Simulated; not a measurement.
# Calculations on BH3BrF

Part 1: Relaxation

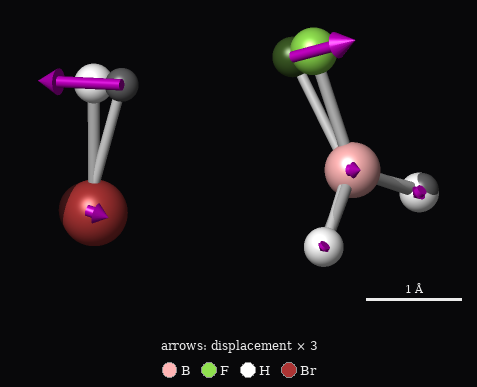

A relaxation of BH₃BrF. The starting structure is drawn faded, the final one solid; purple arrows show the displacements, 3 times their true length. The two geometries are superimposed by the best rigid fit.

Style: ball-and-stick. Shown at a tilt.

The run was meant to prepare an end point of a later path (reaction) calculation, from a guessed geometry; whether the relaxed structure still is that end point isn't judged here.

All numbers below come from RKS B3LYP-D4/def2-SVP. Settings: no spin polarisation; force threshold 0.03 eV/Å; at most 50 steps.

> What did the optimiser do to the structure, and how much energy did it gain?

The largest move after the best rigid fit is that of an H atom, 0.33 Å. By element the largest moves are H 0.33 Å, F 0.27 Å, Br 0.08 Å, B 0.05 Å. Some distances before and after: Br–H 1.501 → 1.430 Å. The energy falls by 0.087 eV in 12 accepted moves (14 points after the start). The largest force component goes from 1.3 to 0.018 eV/Å. The line search rejected the trial steps at points 9, 13 of the run, counted from 0.

Part 2: Relaxation

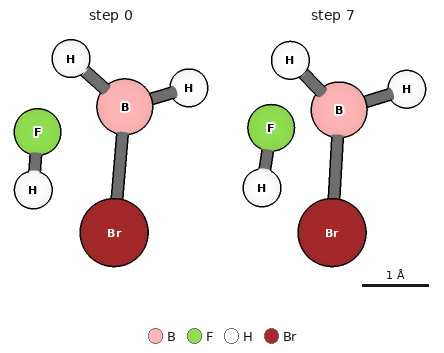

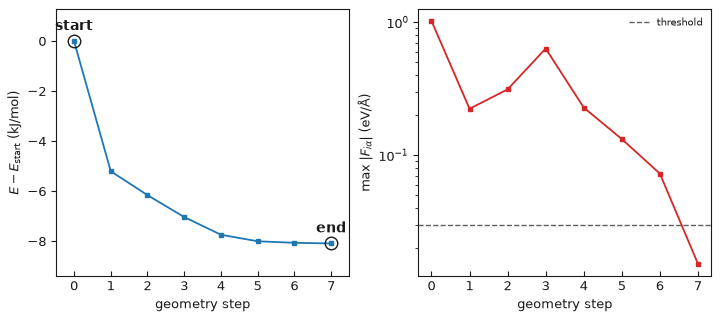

First and last geometry of a relaxation of BH$_{3}$BrF, with the history of the run. The picture is a ball-and-stick view, seen from a free direction.

The run was meant to prepare an end point of a later path (reaction) calculation, from a guessed geometry; whether the relaxed structure still is that end point isn't judged here.

Computed with an electronic-structure code, RKS B3LYP-D4/def2-SVP.

The input:
```yaml
crystal:
  periodic: [false, false, false]
  atoms:
    - { symbol: B, position_ang: [0.021463, -0.462126, -0.370825] }
    - { symbol: F, position_ang: [0.002719, 0.217377, 2.05059] }
    - { symbol: H, position_ang: [1.079959, 0.058763, -0.564488] }
    - { symbol: H, position_ang: [-1.06581, -0.002655, -0.560839] }
    - { symbol: Br, position_ang: [0.077727, -2.407686, 0.112936] }
    - { symbol: H, position_ang: [0.028641, -0.686873, 2.254925] }
basis:
  gaussian: { orbitals: def2-SVP }
hamiltonian:
  xc: b3lyp
  dispersion: d4
relax:
  f_tol: 0.03
  max_steps: 50
output:
  orbitals: {}
```

Command:
```bash
dft run input.yaml --threads 1 --pin off --max-ram 2048MiB --backend cpu --events-out ev --progress --plain --runs-dir out
```

Question: Read the history and describe the run.

Answer: It converged. The atom that moves furthest after the best rigid fit is F2 (0.34 Å). By element the largest moves are F 0.34 Å, B 0.22 Å, H 0.19 Å, Br 0.12 Å. Some distances before and after: B1–F2 2.515 → 1.962 Å, B1–Br5 2.006 → 1.977 Å, F2–H6 0.927 → 0.942 Å. Bond angles that change, for instance: H3–B1–H4 127.7° → 124.5°. After 7 geometry steps the energy has fallen by 8.09 kJ/mol. Largest force component: 1 eV/Å at the start, 0.015 eV/Å at the end. The run took 8.4 s on 1 thread of AMD EPYC 9R45 96-Core Processor (Zen 5), on a shared host, peak memory 0.17 GiB.

Limits of the set-up: the start holds two separate molecules, 2.5 Å apart at their closest, whose relative position is a soft coordinate.

Part 3: Path

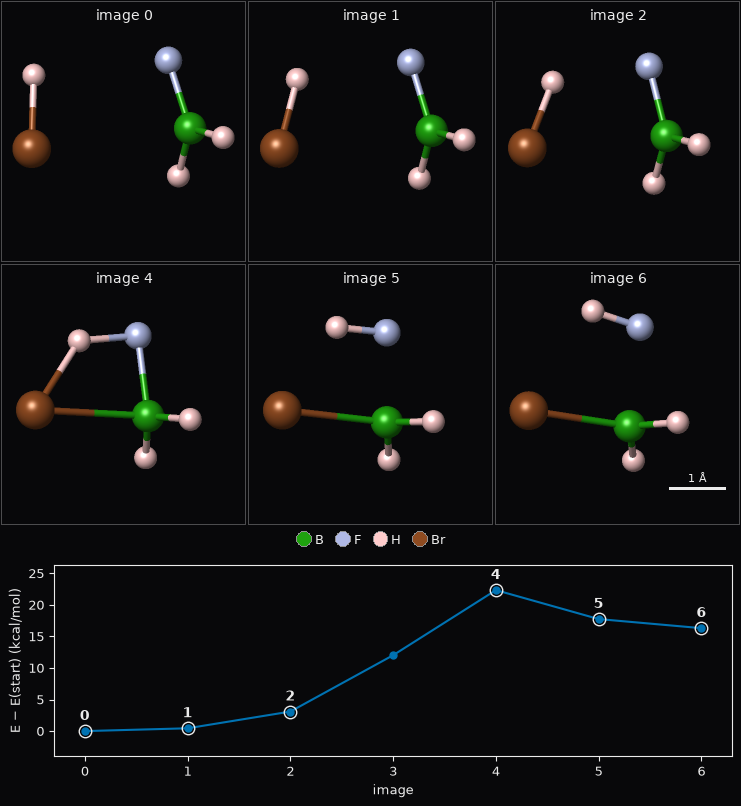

A nudged-elastic-band calculation for BH3BrF, made up at the start of BH2F and HBr. Images are numbered from 0 (start) to 6 (end). The picture is a ball-and-stick view, seen at a tilt.

Computed with RKS B3LYP-D4/def2-SVP. Settings: 5 movable images; climbing image; force threshold 0.05 eV/Å; iteration limit 60; starting path through a guess of the saddle point.

**What happens along the path, and what is the barrier?**

The highest point, image 4, lies 22.3 kcal/mol above the start and 6.0 kcal/mol above the end; the end is at +16.3 kcal/mol relative to the start. Breaking: B–F (1.33 → 1.96 Å), Br–H (1.43 → 2.45 Å). Forming: B–Br (3.22 → 1.98 Å), F–H (2.73 → 0.94 Å). The band is converged. At the top, the vibrational analysis gives one imaginary mode (891i cm⁻¹), as a transition state must have.

Limits of the set-up: the start holds two separate molecules, 2.7 Å apart at their closest, whose relative position is a soft coordinate.

Cost: 49 s on 1 thread of AMD EPYC 9R45 96-Core Processor (Zen 5), on a shared host, peak memory 0.2 GiB.
